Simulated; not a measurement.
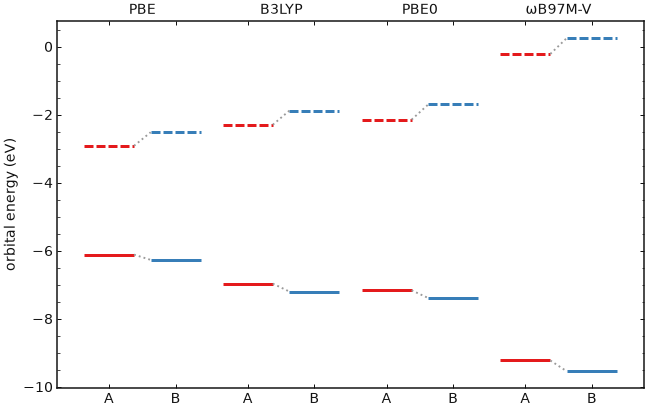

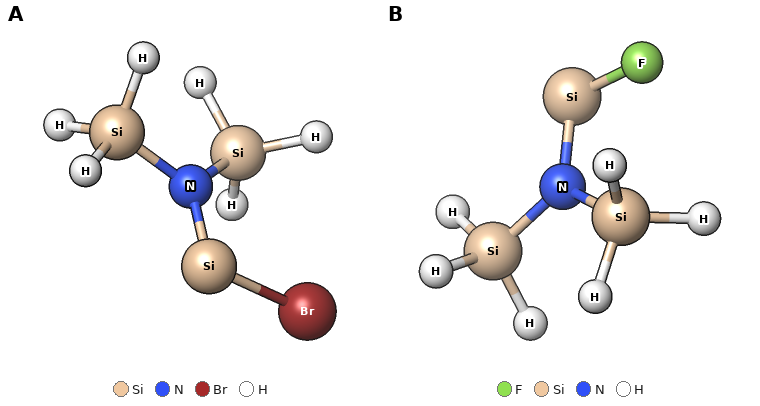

One change: A, Si₃NH₆Br (SMILES [SiH3]N([SiH3])[Si]Br), becomes B, Si₃NH₆F (SMILES F[Si]N([SiH3])[SiH3]). Br on Si is replaced by F. HOMO (solid) and LUMO (dashed) computed in def2-TZVPP at PBE0-D4/def2-TZVP geometries, both minima by their frequencies, gas phase. Empty levels above zero depend strongly on the basis.

What does the change do to HOMO and LUMO?

PBE: the HOMO falls by 0.16 eV, the LUMO rises by 0.40 eV, and the separation goes from 3.20 to 3.75 eV. B3LYP: the HOMO falls by 0.23 eV, the LUMO rises by 0.42 eV, and the separation goes from 4.67 to 5.32 eV. PBE0: the HOMO falls by 0.23 eV, the LUMO rises by 0.45 eV, and the separation goes from 5.02 to 5.69 eV. ωB97M-V: the HOMO falls by 0.32 eV, the LUMO rises by 0.47 eV, and the separation goes from 9.01 to 9.81 eV.

Do the functionals agree on the effect?

They agree on the direction for both levels; the HOMO shift lies between −0.32 and −0.16 eV and the LUMO shift between 0.40 and 0.47 eV, while the separations themselves differ by up to 6.1 eV between functionals.

Caveats: one conformer of each flexible molecule.
